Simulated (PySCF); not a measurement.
## Frequency calculation, with input and output: SiH$_{4}$

System: SiH$_{4}$.
Method: RKS PBE0-D4/def2-TZVP, density fitting (PySCF 2.14.0).

The geometry comes from this level: PBE0-D4/def2-TZVP.

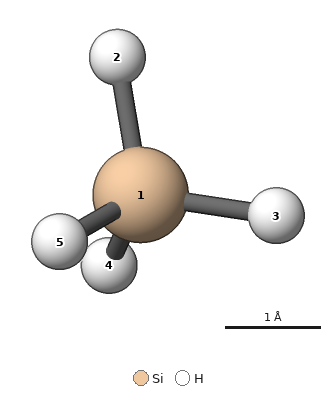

*The structure as given in the input (ball-and-stick view, seen at an oblique angle; atoms are numbered from 1 in the order of the input).*

## Input
```python
import json, numpy as np
from pyscf import gto, scf, dft, mp, cc
EV, BOHR = 27.211386245988, 0.529177210903
mol = gto.M(atom="""
Si 0.168884 -0.462602 1.402681
H 1.217882 -1.076242 0.549680
H 0.334561 -0.928171 2.802763
H -1.171230 -0.862114 0.903616
H 0.294311 1.016093 1.354759
""", basis="def2-tzvp", charge=0, spin=0, max_memory=8670, verbose=0)
def mean_field(mol, dm=None):
    mf = dft.RKS(mol, xc="pbe0").density_fit()
    mf.conv_tol = 1e-9; mf.grids.level = 4
    mf.kernel(dm0=dm)
    if not mf.converged: mf = mf.newton().run(mf.mo_coeff, mf.mo_occ)
    assert mf.converged
    return mf
def d4(mol):
    from pyscf.dispersion.dftd4 import DFTD4Dispersion
    real = gto.M(atom=[(mol.atom_pure_symbol(i), mol.atom_coord(i)) for i in range(5)], unit='B', charge=mol.charge, spin=None, basis='def2-svp', verbose=0)
    r = DFTD4Dispersion(real, xc="pbe0", atm=True).get_dispersion(grad=True); return r["energy"], r["gradient"]
def energy_and_gradient(mol, dm=None):
    mf = mean_field(mol, dm); e, g = d4(mol)
    return mf, (mf.e_tot + e) * EV, (mf.nuc_grad_method().kernel()[:5] + g) * EV / BOHR
out = {}
from pyscf.hessian import thermo
mf = mean_field(mol); n = mol.natm; h = mf.Hessian().kernel(); x0 = mol.atom_coords()
for i in range(n):
    for a in range(3):
        g = []
        for s in (1, -1):
            x = x0.copy(); x[i, a] += s * 0.005; g.append(d4(mol.set_geom_(x, unit='B', inplace=False))[1])
        h[i, :, a, :] += (g[0] - g[1]) / 0.01
for i in range(n): h[i, i] -= h[i].sum(0)  # translational sum rule: the analytic Hessian lacks the grid's response
w = thermo.harmonic_analysis(mol, h, imaginary_freq=False)['freq_wavenumber']; r = w[w > 0] * 1.239842e-4; T = [298.15, 498.15, 698.15, 898.15]
print("Vibrations: " + " ".join(f"{a:.2f}" for a in w) + f" cm⁻¹, zero-point energy {r.sum() / 2:.6f} eV")
A = [r.sum() / 2 + 8.617333e-5 * t * np.log(1 - np.exp(-r / 8.617333e-5 / t)).sum() for t in T]
out.update(energy=(mf.e_tot + d4(mol)[0]) * EV, converged=True, hessian=(h.transpose(0, 2, 1, 3).reshape(3 * n, -1) * EV / BOHR**2).round(5).tolist(), temperatures=T, free_energy=A)
out['s2'] = mf.spin_square()[0]; out['nelec'] = mol.nelec
print(f"Total energy {out['energy']:.6f} eV, <S^2> {out['s2']:.4f}")
json.dump(out, open("out.json", "w"), default=float)
```

Command:
```bash
OMP_NUM_THREADS=4 python run.py
```

## Log
```
Vibrations: 906.47 906.48 906.52 968.25 968.26 2233.96 2243.60 2243.63 2243.78 cm⁻¹, zero-point energy 0.844391 eV
Total energy -7939.121162 eV, <S^2> 0.0000
```

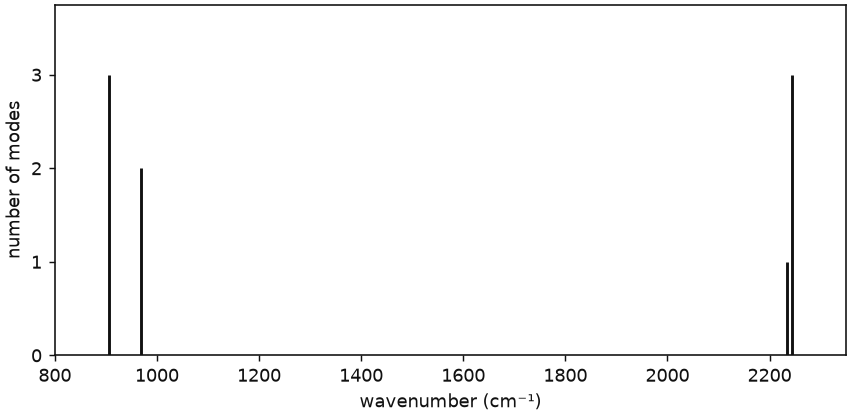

*Harmonic vibrational wavenumbers from the force constants; neighbouring modes closer than 6 cm⁻¹ are counted in one stick.*

9 modes from 906 to 2244 cm⁻¹, none imaginary.

## Key numbers

- outcome: converged
- total energy: −7939.1212 eV
- hardware: 4 threads of Arm Neoverse V1, 23 GiB of memory available, shared host
- wall time: 12 s (CPU time 39 s)
- peak memory: 0.84 GiB
